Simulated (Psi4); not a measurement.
## Run report: ZnF2, excited-state calculation

The run: excited-state calculation of ZnF2. Method and program: TDDFT (PBE)/6-31G*, RKS (Psi4 1.11).

The geometry comes from this level: PBE0-D4/def2-TZVP.

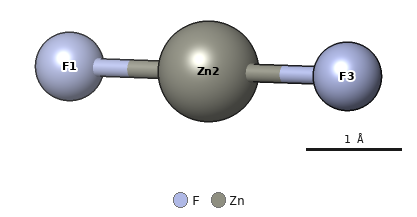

Fig. 1: The structure (ball-and-stick view, seen at a tilt; atoms are numbered from 1 in the order of the input). Sticks mark near contacts. Bond lengths as drawn: F–Zn 1.73 Å.

### The input (input.inp)
```python
memory 1.6 GB

molecule m {
  0 1
  F     -1.404900     0.723100    -0.697400
  Zn    -0.003700    -0.021800    -0.004500
  F      1.397700    -0.766100     0.688700
  symmetry c1
}

set {
  basis 6-31G*
  puream true
  scf_type pk
  dft_radial_points 99
  dft_spherical_points 590
  save_jk true
}

from psi4.driver.procrouting.response.scf_response import tdscf_excitations
result, w = energy("pbe", return_wfn=True)
states = tdscf_excitations(w, states=4, tda=False)
print_variables()
```

Launched with:
```bash
psi4 -i input.inp -o input.out -n 1
```

### Output
```
Psi4 1.11 release

   => Loading Basis Set <=

    Name: 6-31G*
    Role: ORBITAL
    Keyword: BASIS

         ---------------------------------------------------------
                                   SCF
                              RKS Reference
                        1 Threads,   1525 MiB Core
         ---------------------------------------------------------

  ==> Geometry <==

    Molecular point group: c1
    Full point group: Cs

    Geometry (in Angstrom), charge = 0, multiplicity = 1:

       Center              X                  Y                   Z               Mass
    ------------   -----------------  -----------------  -----------------  -----------------
         F           -1.553037049275     0.765793149812    -0.000000000000    18.998403162730
         ZN          -0.000061653312    -0.000114990589     0.000000000000    63.929142010000
         F            1.553244511098    -0.765406209412     0.000000000000    18.998403162730

  Running in c1 symmetry.

  Rotational constants: A = 5781047.03806  B =      0.14797  C =      0.14797 [cm^-1]
  Rotational constants: A = 173311430135.41983  B =   4435.90367  C =   4435.90355 [MHz]
  Nuclear repulsion =  177.402342276259333

  Charge       = 0
  Multiplicity = 1
  Electrons    = 48
  Nalpha       = 24
  Nbeta        = 24

  ==> Algorithm <==

  SCF Algorithm Type is PK.
  DIIS enabled.
  MOM disabled.
  Fractional occupation disabled.
  Guess Type is SAD.
  Energy threshold   = 1.00e-06
  Density threshold  = 1.00e-06
  Integral threshold = 1.00e-12

  ==> Primary Basis <==

  Basis Set: 6-31G*
    Blend: 6-31G*
    Number of shells: 24
    Number of basis functions: 62
    Number of Cartesian functions: 69
    Spherical Harmonics?: true
    Max angular momentum: 3

  ==> DFT Potential <==

   => LibXC <=

    Version 7.1.2

   => Composite Functional: PBE <=

    PBE GGA Exchange-Correlation Functional

    Deriv               =              1
    GGA                 =           TRUE
    Meta                =          FALSE

    Exchange Hybrid     =          FALSE
    MP2 Hybrid          =          FALSE

   => Exchange Functionals <=

    1.0000     XC_GGA_X_PBE

   => Correlation Functionals <=

    1.0000     XC_GGA_C_PBE

   => LibXC Density Thresholds  <==

    XC_GGA_C_PBE:  1.00E-12
    XC_GGA_X_PBE:  1.00E-15

   => Molecular Quadrature <=

    Radial Scheme          =       TREUTLER
    Pruning Scheme         =           NONE
    Nuclear Scheme         =       TREUTLER

    Blocking Scheme        =         OCTREE
    BS radius alpha        =              1
    Pruning alpha          =              1
    Radial Points          =             99
    Spherical Points       =            590
    Total Points           =         168578
    Total Blocks           =           1293
    Max Points             =            256
    Max Functions          =             61
    Weights Tolerance      =       1.00E-15

  ==> Integral Setup <==

  Using in-core PK algorithm.
   Calculation information:
      Number of atoms:                   3
      Number of AO shells:              24
      Number of primitives:             73
      Number of atomic orbitals:        69
      Number of basis functions:        62

      Integral cutoff                 1.00e-12
      Number of threads:                 1

  Performing in-core PK
  Using 3816162 doubles for integral storage.
  We computed 39927 shell quartets total.
  Whereas there are 45150 unique shell quartets.

  ==> DiskJK: Disk-Based J/K Matrices <==

    J tasked:                  Yes
    K tasked:                   No
    wK tasked:                  No
    Memory [MiB]:              914
    Schwarz Cutoff:          1E-12

  Cached 100.0% of DFT collocation blocks in 0.225 [GiB].

  Minimum eigenvalue in the overlap matrix is 4.3381743522E-02.
  Reciprocal condition number of the overlap matrix is 1.5270349709E-02.
    Using symmetric orthogonalization.

  ==> Pre-Iterations <==

  SCF Guess: Superposition of Atomic Densities via on-the-fly atomic UHF (no occupation information).

   -------------------------
    Irrep   Nso     Nmo
   -------------------------
     A         62      62
   -------------------------
    Total      62      62
   -------------------------

  ==> Iterations <==

                        Total Energy        Delta E     RMS |[F,P]|

   @RKS iter SAD: -1975.39976401021386   -1.97540e+03   0.00000e+00
   @RKS iter   1: -1976.18763709602376   -7.87873e-01   4.80565e-02 ADIIS/DIIS
   @RKS iter   2: -1937.93382874030499    3.82538e+01   9.00555e-02 ADIIS/DIIS
   @RKS iter   3: -1977.68563937461090   -3.97518e+01   3.05425e-02 ADIIS/DIIS
   @RKS iter   4: -1978.32981622217312   -6.44177e-01   2.18056e-03 ADIIS/DIIS
   @RKS iter   5: -1978.33259621223260   -2.77999e-03   1.48000e-03 ADIIS/DIIS
   @RKS iter   6: -1978.33392621395910   -1.33000e-03   7.48835e-04 ADIIS/DIIS
   @RKS iter   7: -1978.33459624636680   -6.70032e-04   2.04103e-05 DIIS
   @RKS iter   8: -1978.33459709901194   -8.52645e-07   3.76034e-06 DIIS
   @RKS iter   9: -1978.33459711271212   -1.37002e-08   2.41604e-06 DIIS
   @RKS iter  10: -1978.33459712095828   -8.24616e-09   8.68969e-08 DIIS
  Energy and wave function converged.

  ==> Post-Iterations <==

   Electrons on quadrature grid:
      Ntotal   =   47.9999987283 ; deviation = -1.272e-06

    Orbital Energies [Eh]
    ---------------------

    Doubly Occupied:

       1A   -345.735510     2A    -41.709719     3A    -36.782622
       4A    -36.782298     5A    -36.782298     6A    -24.219937
       7A    -24.219860     8A     -4.641500     9A     -3.074027
      10A     -3.074027    11A     -3.073957    12A     -1.010775
      13A     -1.001508    14A     -0.457326    15A     -0.424040
      16A     -0.424040    17A     -0.408176    18A     -0.408176
      19A     -0.342224    20A     -0.326250    21A     -0.310523
      22A     -0.310523    23A     -0.278102    24A     -0.278102

    Virtual:

      25A     -0.085549    26A     -0.015257    27A     -0.015257
      28A      0.065764    29A      0.138299    30A      0.169427
      31A      0.169427    32A      0.376192    33A      1.097839
      34A      1.097839    35A      1.214384    36A      1.214384
      37A      1.266905    38A      1.330877    39A      1.478203
      40A      1.588658    41A      1.588658    42A      1.643669
      43A      1.643669    44A      1.681166    45A      1.741168
      46A      1.764305    47A      1.764306    48A      1.774926
      49A      1.774926    50A      1.959785    51A      1.959785
      52A      1.994048    53A      2.233623    54A      2.233623
      55A      2.293362    56A      2.293363    57A      2.356368
      58A      2.356368    59A      2.755570    60A      2.755570
      61A      3.116953    62A      3.320595

    Final Occupation by Irrep:
              A
    DOCC [    24 ]
    NA   [    24 ]
    NB   [    24 ]

  @RKS Final Energy: -1978.33459712095828

   => Energetics <=

    Nuclear Repulsion Energy =            177.4023422762593327
    One-Electron Energy =               -3114.8805337798848996
    Two-Electron Energy =                1050.8335344708273169
    DFT Exchange-Correlation Energy =     -91.6899400881600712
    Empirical Dispersion Energy =           0.0000000000000000
    VV10 Nonlocal Energy =                  0.0000000000000000
    Total Energy =                      -1978.3345971209582785

Computation Completed

Properties will be evaluated at   0.000000,   0.000000,   0.000000 [a0]

Properties computed using the SCF density matrix

 Multipole Moments:

 ------------------------------------------------------------------------------------
     Multipole            Electronic (a.u.)      Nuclear  (a.u.)        Total (a.u.)
 ------------------------------------------------------------------------------------

 L = 1.  Multiply by 2.5417464519 to convert [e a0] to [Debye]
 Dipole X            :         -0.0002934            0.0000332           -0.0002602
 Dipole Y            :         -0.0005257            0.0000619           -0.0004638
 Dipole Z            :          0.0000000           -0.0000000            0.0000000
 Magnitude           :                                                    0.0005318

 ------------------------------------------------------------------------------------

	total time  =          5 seconds =       0.08 minutes

******************************************************************************************
**********                               WARNING                                **********
**********       The names of excited state variables changed between 1.5       **********
**********     and 1.6. For a quick solution, remove the symmetry specifier     **********
**********   from the variable name. For full details, see 'Notes on Psivars'   **********
**********                        in the documentation.                         **********
******************************************************************************************

         ---------------------------------------------------------
                         TDSCF excitation energies
         ---------------------------------------------------------

  ==> Options <==

     Residual threshold  : 1.0000e-04
     Initial guess       : denominators
     Reference           : RHF
     Solver type         : RPA (Hamiltonian)

  ==> Requested Excitations <==

      4 singlet states with A symmetry

  ==> Seeking the lowest 4 singlet states with A symmetry

                        Generalized Hamiltonian Solver

  ==> Options <==

    Max number of iterations        = 60
    Eigenvector tolerance           = 1.0000e-04
    Max number of expansion vectors = 800

  => Iterations <=
                              Max[D[value]]     Max[|R|]   # vectors
  HamiltonianSolver iter   1:   2.33264e-01  6.61551e-02     16
  HamiltonianSolver iter   2:   1.06441e-03  2.67887e-02     20
  HamiltonianSolver iter   3:   6.85901e-05  9.61795e-03     28
  HamiltonianSolver iter   4:   1.18945e-05  2.45623e-03     36
  HamiltonianSolver iter   5:   6.65479e-07  9.47290e-04     44
  HamiltonianSolver iter   6:   6.42308e-08  4.37180e-04     52
  HamiltonianSolver iter   7:   4.22789e-09  1.39478e-04     60
  HamiltonianSolver iter   8:   4.62713e-10  7.58278e-05     64      Converged

******************************************************************************************
**********                               WARNING                                **********
**********  Length-gauge rotatory strengths are **NOT** gauge-origin invariant  **********
******************************************************************************************

                                    Excitation Energy         Total Energy        Oscillator Strength             Rotatory Strength
     #   Sym: GS->ES (Trans)        au              eV              au          au (length)    au (velocity)    au (length)    au (velocity)
    ---- -------------------- --------------- --------------- --------------- --------------- --------------- --------------- ---------------
     1        A->A (1 A)       0.19810         5.39066        -1978.13649      0.0000          0.0000         -0.0000         -0.0000
     2        A->A (1 A)       0.19810         5.39066        -1978.13649      0.0000          0.0000         -0.0000          0.0000
     3        A->A (1 A)       0.23212         6.31627        -1978.10248      0.0477          0.0476         -0.0000         -0.0000
     4        A->A (1 A)       0.23212         6.31627        -1978.10248      0.0477          0.0476          0.0000          0.0000

Contributing excitations and de-excitations
Only contributions with abs(coeff) > 1.00e-01 will be printed:

Excited State    1 (1 A):   0.19810 au   230.00 nm f = 0.0000
  Sums of squares: Xssq =  1.000337e+00; Yssq =  3.374664e-04; Xssq - Yssq =  1.000000e+00
     24a  ->  25a    -0.999888 (99.978%)

Excited State    2 (1 A):   0.19810 au   230.00 nm f = 0.0000
  Sums of squares: Xssq =  1.000337e+00; Yssq =  3.374661e-04; Xssq - Yssq =  1.000000e+00
     23a  ->  25a    -0.999888 (99.978%)

Excited State    3 (1 A):   0.23212 au   196.29 nm f = 0.0477
  Sums of squares: Xssq =  1.000587e+00; Yssq =  5.871571e-04; Xssq - Yssq =  1.000000e+00
     21a  ->  25a     0.997011 (99.403%)

Excited State    4 (1 A):   0.23212 au   196.29 nm f = 0.0477
  Sums of squares: Xssq =  1.000587e+00; Yssq =  5.871612e-04; Xssq - Yssq =  1.000000e+00
     22a  ->  25a    -0.997010 (99.403%)

******************************************************************************************
**********                               WARNING                                **********
**********       The names of excited state variables changed between 1.5       **********
**********     and 1.6. For a quick solution, remove the symmetry specifier     **********
**********   from the variable name. For full details, see 'Notes on Psivars'   **********
**********                        in the documentation.                         **********
******************************************************************************************

  Variable Map:
  ----------------------------------------------------------------------------
  "CURRENT ENERGY"              =>   -1978.334597120958
  "CURRENT REFERENCE ENERGY"    =>   -1978.334597120958
  "DD SOLVATION ENERGY"         =>       0.000000000000
  "DFT FUNCTIONAL TOTAL ENERGY" =>   -1978.334597120958
  "DFT TOTAL ENERGY"            =>   -1978.334597120958
  "DFT VV10 ENERGY"             =>       0.000000000000
  "DFT XC ENERGY"               =>     -91.689940088160
  "GRID ELECTRONS ALPHA"        =>      23.999999364129
  "GRID ELECTRONS BETA"         =>      23.999999364129
  "GRID ELECTRONS TOTAL"        =>      47.999998728257
  "NUCLEAR REPULSION ENERGY"    =>     177.402342276259
  "ONE-ELECTRON ENERGY"         =>   -3114.880533779885
  "PCM POLARIZATION ENERGY"     =>       0.000000000000
  "PE ENERGY"                   =>       0.000000000000
  "SCF ITERATION ENERGY"        =>   -1978.334597120958
  "SCF ITERATIONS"              =>      10.000000000000
  "SCF TOTAL ENERGY"            =>   -1978.334597120958
  "TWO-ELECTRON ENERGY"         =>    1050.833534470827
  "XC GRID RADIAL POINTS"       =>      99.000000000000
  "XC GRID SPHERICAL POINTS"    =>     590.000000000000
  "XC GRID TOTAL POINTS"        =>  168578.000000000000

  Array Variable Map:
  ----------------------------------------------------------------------------
  "CURRENT DIPOLE"              =>      -0.000260186747 ... 0.000000000000 1 by 3
  "SCF DIPOLE"                  =>      -0.000260186747 ... 0.000000000000 1 by 3
  "SCF TOTAL ENERGIES"          =>   -1975.399764010214 ... -1978.334597120958 1 by 11

    Psi4 run time: 0:00:19.93
```

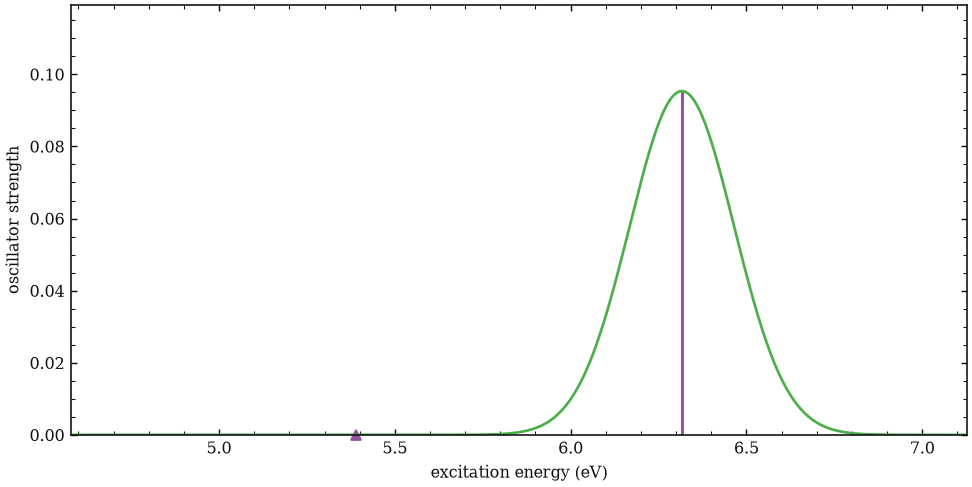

Fig. 2: Computed excitations as sticks (degenerate states added up, dark ones marked on the axis), with a Gaussian envelope of 0.35 eV full width at half maximum, scaled to the tallest. Of the 4 states the lowest lies at 5.39 eV (f = 0.000); the strongest line is at 6.32 eV, or 196 nm (f = 0.095, summed over 2 states that lie within 0.004 eV).

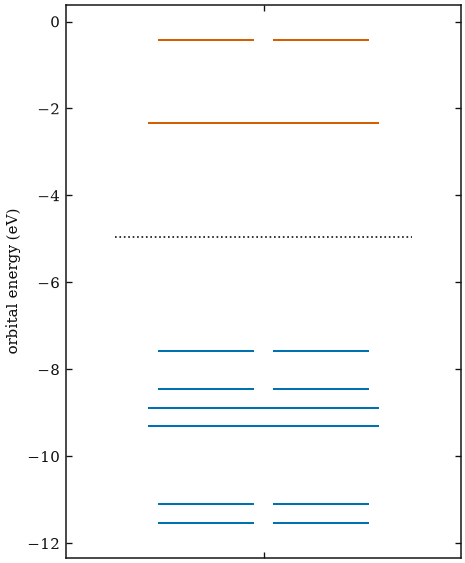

Fig. 3: Orbital energies near the frontier; the dotted line parts filled from empty levels, and levels within 0.02 eV of each other stand side by side. Highest filled −7.57 eV, lowest empty −2.33 eV, 5.24 eV apart.

### Key numbers

```csv
quantity,value
outcome,converged
total energy,−1978.334597 hartree
basis functions,62
HOMO,−7.57 eV
LUMO,−2.33 eV
dipole moment,0.00 D
lowest excitation,5.39 eV
hardware,"1 thread of Intel Xeon @ 2.50GHz (Skylake/Cascade Lake), 64 GiB of memory available, shared host"
wall time,22 s
peak memory,0.49 GiB
```
